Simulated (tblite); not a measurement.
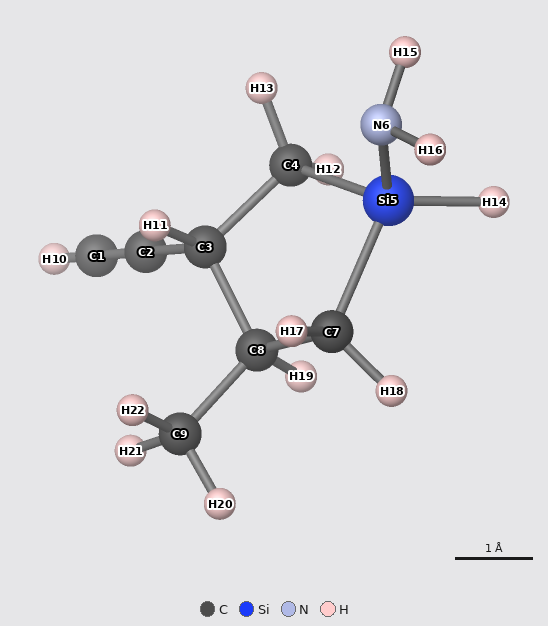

The starting structure (ball-and-stick view, seen at a tilt; atoms are numbered from 1 in the order of the input). Bond lengths as drawn: C–C 1.22 to 1.56 Å, C–H 1.06 to 1.11 Å, C–Si 1.89 to 1.90 Å, H–N 1.01 to 1.03 Å, H–Si 1.47 Å and N–Si 1.70 Å.

## Run report: C7H13NSi, geometry relaxation

The run: geometry relaxation of C7H13NSi. Method and program: GFN2-xTB geometry optimisation, gas phase (tblite 0.8.0).

It belongs to a series of runs on one base structure; here: constitutional isomer.

**The input**
```
{"job": {"kind": "relax", "xc": "GFN2-xTB", "basis": "xTB"}, "charge": 0, "multiplicity": 1}
C      3.371600     0.019400     1.190900
C      2.268700     0.174900     0.699000
C      0.946400     0.353000     0.116800
C      0.009000     1.109900     1.100100
Si    -1.751900     0.704400     0.544500
N     -2.473000     1.987100    -0.311000
C     -1.215200    -0.698500    -0.622300
C      0.266000    -0.997100    -0.234100
C      0.969800    -1.743600    -1.374000
H      4.326100    -0.109500     1.623800
H      1.032200     0.954100    -0.804800
H      0.138000     0.724100     2.132200
H      0.209900     2.179300     1.123400
H     -2.639100     0.280400     1.631200
H     -2.660400     2.772000     0.325400
H     -3.378200     1.705600    -0.660400
H     -1.288400    -0.361600    -1.655400
H     -1.845600    -1.594400    -0.494600
H      0.271300    -1.648800     0.655200
H      0.433200    -2.659800    -1.619900
H      1.982500    -2.010800    -1.090100
H      1.016600    -1.120500    -2.277000
```

The first line tells a small driver script what to run in tblite; the rest is the geometry in Å.

Command:
```bash
OMP_NUM_THREADS=1 python <driver script> task.json out
```

**What the program printed**
```
step      E/eV     max force
  0    -713.12996    1.930
  1    -713.10909    5.095
  2    -713.20618    0.835
  3    -713.22629    0.503
  4    -713.24609    0.441
  5    -713.27771    0.427
  6    -713.29001    0.305
  7    -713.30561    0.288
  8    -713.31304    0.186
  9    -713.31725    0.138
 10    -713.31971    0.122
 11    -713.32248    0.129
 12    -713.32561    0.153
 13    -713.32901    0.156
 14    -713.33176    0.108
 15    -713.33364    0.077
 16    -713.33488    0.078
 17    -713.33584    0.070
 18    -713.33667    0.057
 19    -713.33738    0.054
 20    -713.33798    0.058
 21    -713.33848    0.049
 22    -713.33891    0.045
 23    -713.33930    0.036
 24    -713.33965    0.036
 25    -713.33992    0.034
 26    -713.34012    0.027
 27    -713.34030    0.026
 28    -713.34049    0.032
 29    -713.34065    0.029
 30    -713.34076    0.019
 31    -713.34084    0.016
 32    -713.34092    0.018
 33    -713.34100    0.019
 34    -713.34107    0.018
 35    -713.34114    0.017
 36    -713.34121    0.020
 37    -713.34128    0.019
 38    -713.34135    0.020
 39    -713.34141    0.020
 40    -713.34147    0.022
 41    -713.34156    0.026
 42    -713.34164    0.021
 43    -713.34172    0.020
 44    -713.34179    0.018
 45    -713.34187    0.022
 46    -713.34198    0.027
 47    -713.34210    0.024
 48    -713.34220    0.022
 49    -713.34227    0.019
 50    -713.34233    0.018
 51    -713.34238    0.019
 52    -713.34242    0.015
 53    -713.34245    0.013
 54    -713.34246    0.010
 55    -713.34248    0.010
```

**Trajectory as extended XYZ (Å, eV, eV/Å), 10 of the 56 frames kept, from step=0 to step=55**
```
22
Properties=species:S:1:pos:R:3:forces:R:3 step=0 energy=-713.12996
C     3.3716    0.0194    1.1909   -1.7580   0.2410  -0.7580
C     2.2687    0.1749    0.6990    1.6300  -0.2800   0.6310
C     0.9464    0.3530    0.1168   -0.2820   0.0400   0.3060
C     0.0090    1.1099    1.1001    0.1370  -0.2730   0.3980
Si   -1.7519    0.7044    0.5445    0.5610  -1.0070   0.3280
N    -2.4730    1.9871   -0.3110   -0.8280   1.1680   0.2320
C    -1.2152   -0.6985   -0.6223    0.1550  -0.1800   0.5850
C     0.2660   -0.9971   -0.2341   -0.4920  -0.0330  -0.4300
C     0.9698   -1.7436   -1.3740   -0.0590   0.2750  -0.0470
H     4.3261   -0.1095    1.6238   -0.2630   0.0380  -0.1160
H     1.0322    0.9541   -0.8048    0.0170  -0.1860   0.1960
H     0.1380    0.7241    2.1322    0.1760   0.2110  -0.5480
H     0.2099    2.1793    1.1234    0.2150  -0.0860  -0.0080
H    -2.6391    0.2804    1.6312    0.0390  -0.2290   0.2350
H    -2.6604    2.7720    0.3254    0.1910  -0.2050  -0.6110
H    -3.3782    1.7056   -0.6604   -0.0210   0.1690  -0.3440
H    -1.2884   -0.3616   -1.6554    0.1070  -0.1780  -0.0170
H    -1.8456   -1.5944   -0.4946    0.4010   0.2830  -0.2370
H     0.2713   -1.6488    0.6552   -0.0050   0.2700  -0.1320
H     0.4332   -2.6598   -1.6199   -0.0110   0.0780   0.0420
H     1.9825   -2.0108   -1.0901    0.1160   0.0240   0.0370
H     1.0166   -1.1205   -2.2770   -0.0280  -0.1400   0.2560
22
Properties=species:S:1:pos:R:3:forces:R:3 step=6 energy=-713.29001
C     3.3306    0.0224    1.1784    0.2480  -0.0560   0.1270
C     2.2514    0.1577    0.6849   -0.2570  -0.0400  -0.0350
C     0.9277    0.3395    0.1333   -0.0380   0.0870  -0.1300
C     0.0158    1.0993    1.1087   -0.0750  -0.0120   0.1120
Si   -1.7540    0.6821    0.5669   -0.0640  -0.0290   0.1320
N    -2.5128    1.9875   -0.2758   -0.1400   0.1230   0.0290
C    -1.2022   -0.6986   -0.6054   -0.1280  -0.0060   0.0010
C     0.2543   -0.9905   -0.2460   -0.0140  -0.0570   0.0790
C     0.9708   -1.7321   -1.3671    0.0090   0.0340  -0.0440
H     4.2809   -0.1022    1.6019    0.0540  -0.0020   0.0100
H     1.0329    0.9318   -0.7744   -0.0360   0.1610  -0.2560
H     0.1850    0.7318    2.1187    0.0580  -0.0350   0.0880
H     0.2476    2.1607    1.1203    0.0680   0.0410  -0.0480
H    -2.6209    0.2314    1.6712    0.1270  -0.1590   0.0780
H    -2.6563    2.8192    0.2834    0.0260  -0.0490  -0.1850
H    -3.3896    1.7459   -0.7186    0.1180   0.1170  -0.0440
H    -1.2685   -0.3878   -1.6422    0.0290   0.1420  -0.2010
H    -1.8044   -1.5975   -0.5232   -0.0220  -0.1540   0.0360
H     0.2671   -1.6191    0.6429   -0.0090  -0.1700   0.2190
H     0.4335   -2.6456   -1.6124   -0.0020  -0.0380   0.0230
H     1.9861   -1.9965   -1.0817    0.0320   0.0340   0.0470
H     1.0146   -1.1201   -2.2649    0.0190   0.0670  -0.0390
22
Properties=species:S:1:pos:R:3:forces:R:3 step=12 energy=-713.32561
C     3.3201    0.0154    1.1786    0.0520  -0.0110   0.0150
C     2.2380    0.1509    0.6845   -0.0740   0.0530  -0.1200
C     0.9160    0.3469    0.1194   -0.0150  -0.0490   0.0190
C     0.0148    1.0993    1.1157   -0.0630  -0.0160  -0.0230
Si   -1.7658    0.6717    0.5848   -0.0110   0.0130   0.0700
N    -2.5236    1.9807   -0.2582   -0.0220   0.0780   0.0210
C    -1.2177   -0.7044   -0.6091    0.0190   0.0470   0.0990
C     0.2400   -0.9944   -0.2355    0.0810   0.0260  -0.0250
C     0.9679   -1.7249   -1.3595    0.0210   0.0000  -0.0130
H     4.2758   -0.1037    1.5983   -0.0620  -0.0130  -0.0110
H     1.0106    0.9440   -0.8000   -0.0230  -0.0860   0.0970
H     0.2099    0.7289    2.1244   -0.0110   0.0130  -0.0510
H     0.2625    2.1585    1.1149   -0.0380   0.0210   0.0090
H    -2.5783    0.1650    1.7118    0.0910  -0.0370  -0.0270
H    -2.6469    2.8513    0.2415    0.0730  -0.1220  -0.0560
H    -3.3758    1.7794   -0.7611    0.0940  -0.0220   0.0040
H    -1.2609   -0.3689   -1.6461   -0.0340  -0.0080   0.0140
H    -1.8029   -1.6193   -0.5336   -0.0330   0.0360  -0.0590
H     0.2613   -1.6272    0.6615   -0.0330   0.0580  -0.0320
H     0.4433   -2.6455   -1.6078    0.0060  -0.0150  -0.0040
H     1.9858   -1.9772   -1.0693    0.0120   0.0230   0.0460
H     1.0155   -1.1071   -2.2559   -0.0290   0.0120   0.0290
22
Properties=species:S:1:pos:R:3:forces:R:3 step=18 energy=-713.33667
C     3.3091    0.0109    1.1714   -0.0290   0.0120  -0.0240
C     2.2347    0.1629    0.6638   -0.0200  -0.0150   0.0200
C     0.9046    0.3472    0.1177    0.0040   0.0010  -0.0180
C     0.0075    1.1020    1.1146    0.0400  -0.0080   0.0030
Si   -1.7683    0.6660    0.6005    0.0270  -0.0460  -0.0190
N    -2.5088    1.9720   -0.2546    0.0400  -0.0160  -0.0100
C    -1.2244   -0.6994   -0.6020    0.0110  -0.0160  -0.0360
C     0.2332   -0.9953   -0.2321   -0.0070   0.0220   0.0020
C     0.9697   -1.7219   -1.3534   -0.0190   0.0190   0.0380
H     4.2611   -0.1123    1.5964   -0.0270  -0.0080  -0.0190
H     0.9860    0.9354   -0.8038   -0.0160   0.0100  -0.0110
H     0.2111    0.7302    2.1186    0.0070   0.0180   0.0350
H     0.2483    2.1629    1.1128   -0.0060   0.0060   0.0000
H    -2.5303    0.1144    1.7331   -0.0450   0.0070   0.0350
H    -2.6174    2.8528    0.2218    0.0200   0.0030   0.0240
H    -3.3429    1.7799   -0.7861    0.0080  -0.0270  -0.0080
H    -1.2711   -0.3514   -1.6345    0.0150   0.0210  -0.0120
H    -1.8161   -1.6114   -0.5514   -0.0100   0.0010   0.0130
H     0.2493   -1.6218    0.6680   -0.0090   0.0120  -0.0220
H     0.4568   -2.6490   -1.6061    0.0270   0.0210   0.0120
H     1.9888   -1.9586   -1.0501   -0.0220   0.0180  -0.0220
H     1.0086   -1.0962   -2.2452    0.0120  -0.0350   0.0210
22
Properties=species:S:1:pos:R:3:forces:R:3 step=24 energy=-713.33965
C     3.3002    0.0129    1.1617   -0.0050  -0.0090  -0.0020
C     2.2243    0.1616    0.6583    0.0300   0.0100   0.0020
C     0.8970    0.3503    0.1147   -0.0120   0.0080   0.0050
C     0.0074    1.1020    1.1194   -0.0080   0.0100   0.0070
Si   -1.7659    0.6549    0.6088   -0.0080  -0.0010   0.0000
N    -2.4901    1.9631   -0.2556    0.0190  -0.0200  -0.0050
C    -1.2269   -0.6983   -0.6078   -0.0150   0.0020  -0.0010
C     0.2282   -0.9914   -0.2332   -0.0240  -0.0180   0.0020
C     0.9701   -1.7183   -1.3471    0.0100  -0.0100  -0.0190
H     4.2484   -0.1188    1.5891    0.0280  -0.0060   0.0010
H     0.9738    0.9376   -0.8075   -0.0120   0.0280   0.0030
H     0.2176    0.7390    2.1259    0.0210  -0.0030  -0.0050
H     0.2413    2.1646    1.1114   -0.0100   0.0020  -0.0050
H    -2.5309    0.1079    1.7440   -0.0230   0.0100  -0.0030
H    -2.5984    2.8428    0.2223   -0.0020   0.0220   0.0150
H    -3.3214    1.7701   -0.7911   -0.0030   0.0000  -0.0090
H    -1.2689   -0.3411   -1.6381   -0.0120  -0.0060   0.0200
H    -1.8214   -1.6088   -0.5572    0.0140  -0.0020  -0.0290
H     0.2405   -1.6156    0.6668   -0.0010  -0.0120   0.0210
H     0.4655   -2.6487   -1.5985   -0.0040  -0.0220   0.0120
H     1.9900   -1.9468   -1.0457    0.0190   0.0010   0.0200
H     1.0093   -1.0995   -2.2414   -0.0030   0.0160  -0.0320
22
Properties=species:S:1:pos:R:3:forces:R:3 step=31 energy=-713.34084
C     3.2991    0.0088    1.1582    0.0010  -0.0020  -0.0070
C     2.2246    0.1655    0.6537    0.0030  -0.0010  -0.0020
C     0.8941    0.3525    0.1150   -0.0070   0.0060   0.0030
C     0.0061    1.1014    1.1234   -0.0130  -0.0040   0.0050
Si   -1.7678    0.6494    0.6146   -0.0030   0.0000   0.0010
N    -2.4804    1.9604   -0.2560    0.0000  -0.0090   0.0100
C    -1.2292   -0.6997   -0.6080   -0.0080   0.0070   0.0000
C     0.2264   -0.9912   -0.2335   -0.0080   0.0030  -0.0020
C     0.9716   -1.7182   -1.3461    0.0050  -0.0060   0.0040
H     4.2494   -0.1239    1.5820    0.0070  -0.0040  -0.0060
H     0.9633    0.9464   -0.8038    0.0050  -0.0070  -0.0090
H     0.2285    0.7426    2.1287   -0.0110   0.0000   0.0030
H     0.2328    2.1660    1.1091   -0.0080  -0.0120   0.0040
H    -2.5446    0.1112    1.7468    0.0000   0.0050  -0.0150
H    -2.5909    2.8393    0.2243   -0.0050   0.0030  -0.0040
H    -3.3100    1.7680   -0.7951    0.0050   0.0130  -0.0030
H    -1.2724   -0.3353   -1.6355    0.0060   0.0130   0.0050
H    -1.8206   -1.6127   -0.5708    0.0090   0.0010   0.0120
H     0.2370   -1.6150    0.6679    0.0120   0.0020  -0.0040
H     0.4726   -2.6537   -1.5912    0.0000  -0.0080   0.0030
H     1.9920   -1.9392   -1.0399    0.0150   0.0030  -0.0010
H     1.0080   -1.1035   -2.2446   -0.0060  -0.0020   0.0040
22
Properties=species:S:1:pos:R:3:forces:R:3 step=37 energy=-713.34128
C     3.3002    0.0061    1.1526    0.0100   0.0020  -0.0040
C     2.2249    0.1675    0.6511   -0.0120  -0.0030   0.0010
C     0.8926    0.3537    0.1153    0.0050   0.0010   0.0050
C     0.0030    1.0986    1.1259   -0.0030   0.0010  -0.0030
Si   -1.7702    0.6469    0.6163   -0.0060   0.0110   0.0060
N    -2.4783    1.9603   -0.2536   -0.0070   0.0170  -0.0050
C    -1.2290   -0.6992   -0.6072    0.0090  -0.0030   0.0070
C     0.2266   -0.9909   -0.2336    0.0160   0.0030   0.0050
C     0.9738   -1.7197   -1.3443   -0.0020   0.0070   0.0010
H     4.2520   -0.1279    1.5736   -0.0050  -0.0020  -0.0110
H     0.9605    0.9473   -0.8043   -0.0020  -0.0010   0.0080
H     0.2264    0.7419    2.1318   -0.0060  -0.0070  -0.0100
H     0.2244    2.1640    1.1109    0.0060   0.0030   0.0080
H    -2.5540    0.1132    1.7440   -0.0030  -0.0090   0.0040
H    -2.5893    2.8404    0.2249    0.0020  -0.0120  -0.0020
H    -3.3039    1.7724   -0.8004    0.0070   0.0040   0.0000
H    -1.2727   -0.3270   -1.6316    0.0070  -0.0120  -0.0100
H    -1.8173   -1.6138   -0.5724   -0.0100  -0.0010  -0.0040
H     0.2405   -1.6140    0.6681   -0.0070   0.0000   0.0040
H     0.4784   -2.6588   -1.5847    0.0100   0.0040   0.0080
H     1.9966   -1.9339   -1.0386   -0.0100   0.0050  -0.0080
H     1.0046   -1.1079   -2.2449    0.0010  -0.0080   0.0000
22
Properties=species:S:1:pos:R:3:forces:R:3 step=43 energy=-713.34172
C     3.3030    0.0048    1.1416   -0.0060   0.0000  -0.0010
C     2.2229    0.1688    0.6514    0.0060   0.0100   0.0010
C     0.8902    0.3561    0.1178   -0.0020  -0.0070  -0.0030
C    -0.0021    1.0979    1.1280    0.0090  -0.0020   0.0070
Si   -1.7753    0.6468    0.6176    0.0090  -0.0080  -0.0160
N    -2.4758    1.9634   -0.2538    0.0050  -0.0030  -0.0030
C    -1.2278   -0.6988   -0.6051   -0.0030  -0.0060  -0.0120
C     0.2278   -0.9899   -0.2303   -0.0080  -0.0070  -0.0060
C     0.9757   -1.7189   -1.3408    0.0030  -0.0060   0.0010
H     4.2558   -0.1342    1.5578    0.0050   0.0010  -0.0070
H     0.9567    0.9487   -0.8021    0.0000   0.0060   0.0050
H     0.2196    0.7356    2.1316    0.0000  -0.0040   0.0160
H     0.2198    2.1632    1.1186    0.0050   0.0030   0.0050
H    -2.5640    0.1101    1.7416    0.0080   0.0030  -0.0090
H    -2.5879    2.8417    0.2269   -0.0030   0.0080   0.0050
H    -3.2962    1.7802   -0.8091   -0.0050  -0.0010  -0.0040
H    -1.2670   -0.3264   -1.6298   -0.0030  -0.0050  -0.0040
H    -1.8171   -1.6131   -0.5747   -0.0010  -0.0020   0.0030
H     0.2417   -1.6131    0.6715   -0.0030   0.0040  -0.0010
H     0.4883   -2.6640   -1.5723   -0.0090  -0.0020   0.0030
H     2.0013   -1.9246   -1.0403    0.0070   0.0100   0.0130
H     0.9998   -1.1150   -2.2469   -0.0140   0.0070   0.0060
22
Properties=species:S:1:pos:R:3:forces:R:3 step=49 energy=-713.34227
C     3.3064    0.0030    1.1282    0.0020  -0.0010   0.0010
C     2.2220    0.1744    0.6507    0.0060  -0.0170  -0.0060
C     0.8870    0.3580    0.1223    0.0000   0.0020   0.0010
C    -0.0059    1.0951    1.1351   -0.0030  -0.0060  -0.0010
Si   -1.7765    0.6469    0.6117   -0.0020   0.0030  -0.0010
N    -2.4713    1.9686   -0.2567    0.0050  -0.0020  -0.0040
C    -1.2273   -0.7010   -0.6079   -0.0030   0.0120   0.0000
C     0.2273   -0.9897   -0.2273   -0.0080   0.0060   0.0050
C     0.9781   -1.7192   -1.3347   -0.0070   0.0060   0.0020
H     4.2634   -0.1408    1.5329    0.0080   0.0070   0.0020
H     0.9513    0.9541   -0.7955   -0.0110   0.0010  -0.0040
H     0.2107    0.7254    2.1378    0.0010   0.0020  -0.0020
H     0.2181    2.1604    1.1327   -0.0020  -0.0130   0.0080
H    -2.5706    0.1084    1.7308    0.0030   0.0010  -0.0050
H    -2.5877    2.8427    0.2308   -0.0010   0.0030  -0.0010
H    -3.2875    1.7898   -0.8198    0.0000  -0.0030   0.0000
H    -1.2622   -0.3315   -1.6339   -0.0090  -0.0040  -0.0010
H    -1.8186   -1.6145   -0.5766    0.0150   0.0060   0.0030
H     0.2399   -1.6109    0.6757   -0.0060   0.0000   0.0030
H     0.4984   -2.6710   -1.5553    0.0130  -0.0040   0.0040
H     2.0081   -1.9073   -1.0370   -0.0080  -0.0050  -0.0040
H     0.9864   -1.1216   -2.2451    0.0070   0.0040  -0.0020
22
Properties=species:S:1:pos:R:3:forces:R:3 step=55 energy=-713.34248
C     3.3087    0.0021    1.1234    0.0030   0.0010  -0.0020
C     2.2229    0.1728    0.6483   -0.0040   0.0000  -0.0030
C     0.8861    0.3581    0.1239    0.0020   0.0030   0.0040
C    -0.0070    1.0925    1.1384    0.0000  -0.0020   0.0020
Si   -1.7770    0.6479    0.6095    0.0010   0.0070   0.0070
N    -2.4685    1.9712   -0.2591   -0.0040   0.0040   0.0010
C    -1.2278   -0.6996   -0.6092    0.0030  -0.0030   0.0020
C     0.2258   -0.9886   -0.2262    0.0090   0.0010  -0.0010
C     0.9782   -1.7184   -1.3321    0.0030  -0.0020  -0.0020
H     4.2678   -0.1406    1.5240   -0.0050   0.0060  -0.0010
H     0.9463    0.9560   -0.7933    0.0020  -0.0030   0.0020
H     0.2077    0.7207    2.1405    0.0010  -0.0060  -0.0040
H     0.2171    2.1576    1.1401    0.0030  -0.0030   0.0030
H    -2.5730    0.1082    1.7261   -0.0040   0.0000   0.0030
H    -2.5880    2.8436    0.2313    0.0000  -0.0030  -0.0080
H    -3.2840    1.7921   -0.8235    0.0050   0.0000   0.0020
H    -1.2633   -0.3337   -1.6362   -0.0030   0.0040  -0.0030
H    -1.8163   -1.6141   -0.5757   -0.0090  -0.0040   0.0020
H     0.2367   -1.6093    0.6774   -0.0060   0.0000  -0.0020
H     0.5048   -2.6743   -1.5482   -0.0010   0.0000  -0.0040
H     2.0094   -1.9014   -1.0359    0.0010   0.0020   0.0020
H     0.9829   -1.1233   -2.2443    0.0030  -0.0040   0.0000
```

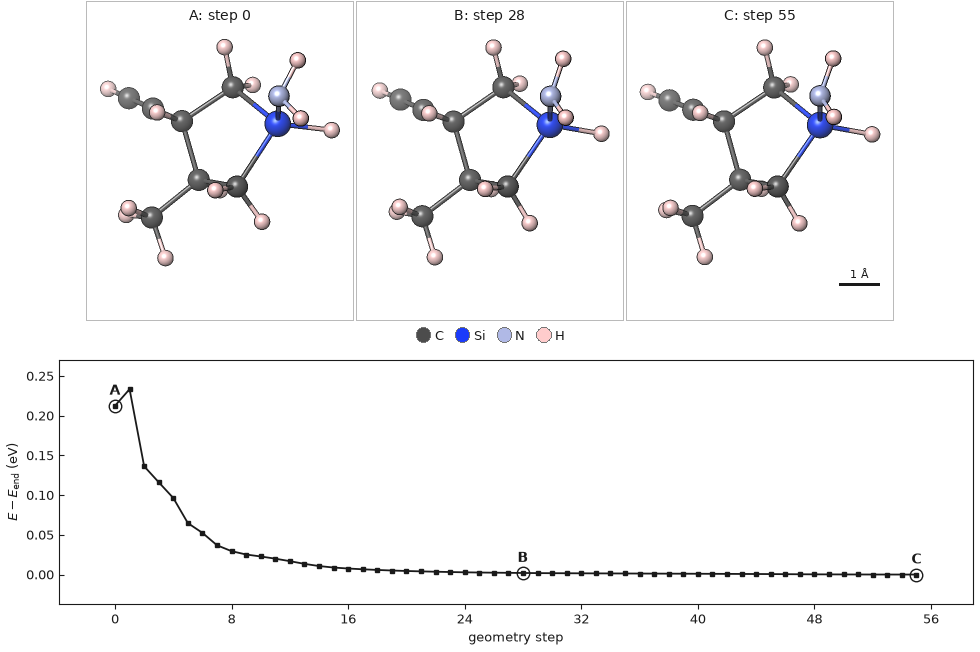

Frames of the relaxation (ball-and-stick view, seen at a tilt) above the curves, on which the letters mark them (steps are counted from 0).

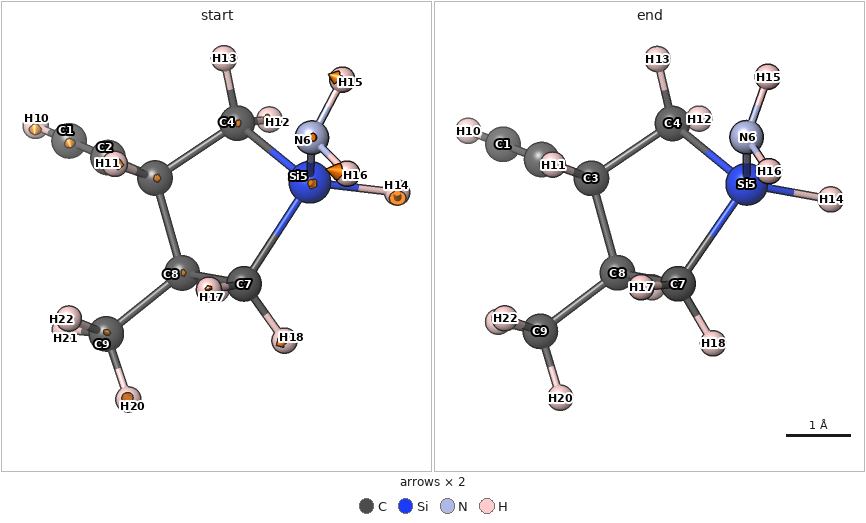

Before (left) and after (right) the relaxation, at one scale (ball-and-stick view, seen at a tilt). The orange arrows give the displacements, magnified 2 times. The energy falls by 0.213 eV in 55 geometry steps. The largest force component goes from 1.8 to 0.009 eV/Å. The largest moves after the best rigid fit, 0.21 Å, are those of H14 and H16. Largest moves by element: H 0.21 Å, C 0.09 Å, Si 0.09 Å, N 0.05 Å. Among the contacts that change: C7–C8 1.560 → 1.531 Å, Si5–N6 1.702 → 1.727 Å, C1–C2 1.218 → 1.197 Å, N6–H15 1.028 → 1.008 Å. Among the angles that change: Si5–N6–H15 110.0° → 117.8°, N6–Si5–H14 109.5° → 116.4°, H15–N6–H16 105.3° → 109.3°. (Atoms are counted from 1 in the order of the input.)

**Key numbers**

| quantity | value |
| --- | --- |
| outcome | converged |
| total energy | −713.3425 eV |
| hardware | 1 CPU thread, shared host |
| wall time | 0.84 s |
| peak memory | 0.18 GiB |

Hardware: one thread of Arm Neoverse N1. The machine was shared with other jobs.
